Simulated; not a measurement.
**Single-point calculation of C$_{8}$H$_{8}$**

The run: single-point calculation of C$_{8}$H$_{8}$. Method and program: RKS B97M-V/LANL2DZ.

The geometry comes from this level: PBE0-D4/def2-TZVP.

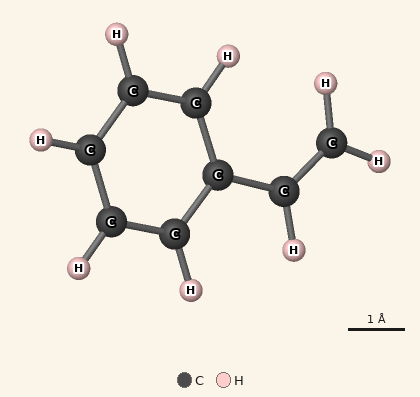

**Figure 1.** The structure as given in the input (ball-and-stick view, seen at a tilt). Bond lengths as drawn: C–C 1.33 to 1.46 Å and C–H 1.08 to 1.09 Å.

### The input
```yaml
crystal:
  periodic: [false, false, false]
  atoms:
    - {symbol: C, position_ang: [2.803348, -0.540225, 0.127613]}
    - {symbol: C, position_ang: [1.588253, -0.943936, 0.488332]}
    - {symbol: C, position_ang: [0.311453, -0.302522, 0.173519]}
    - {symbol: C, position_ang: [0.212243, 0.867703, -0.583116]}
    - {symbol: C, position_ang: [-1.019159, 1.434432, -0.852697]}
    - {symbol: C, position_ang: [-2.183883, 0.846899, -0.373567]}
    - {symbol: C, position_ang: [-2.102738, -0.313952, 0.378274]}
    - {symbol: C, position_ang: [-0.866776, -0.880013, 0.647058]}
    - {symbol: H, position_ang: [2.971009, 0.351411, -0.465923]}
    - {symbol: H, position_ang: [3.683035, -1.099489, 0.420655]}
    - {symbol: H, position_ang: [1.504201, -1.849663, 1.084887]}
    - {symbol: H, position_ang: [1.109082, 1.340675, -0.965669]}
    - {symbol: H, position_ang: [-1.074442, 2.342883, -1.441845]}
    - {symbol: H, position_ang: [-3.147790, 1.294130, -0.587016]}
    - {symbol: H, position_ang: [-3.004232, -0.781552, 0.757489]}
    - {symbol: H, position_ang: [-0.806604, -1.789382, 1.236305]}
basis:
  gaussian: {orbitals: LANL2DZ}
hamiltonian: {xc: {name: B97M-V}}
scf: {lower_state_search: off}
output: {forces: true}
```

Machine: 2 CPU threads, shared host.

Launch command:
```bash
dft run in.yaml --threads 2 --pin off --events-out ev --progress --plain --max-ram 31744MiB --backend cpu
```

### What the program printed
```
Error: [file] can't be read: No such file or directory (os error 2)
```

### What the run reported

- outcome: refused by the program

### What went wrong

A setting was made wrong on purpose: basis. The program refused the input: “[file] can't be read: No such file or directory (os error 2)”

Cost: the run behind this (16 atoms in its input) lasted 0.06 s of wall time on 2 threads of AMD EPYC 7R13. The machine was shared, and the program was a development build.
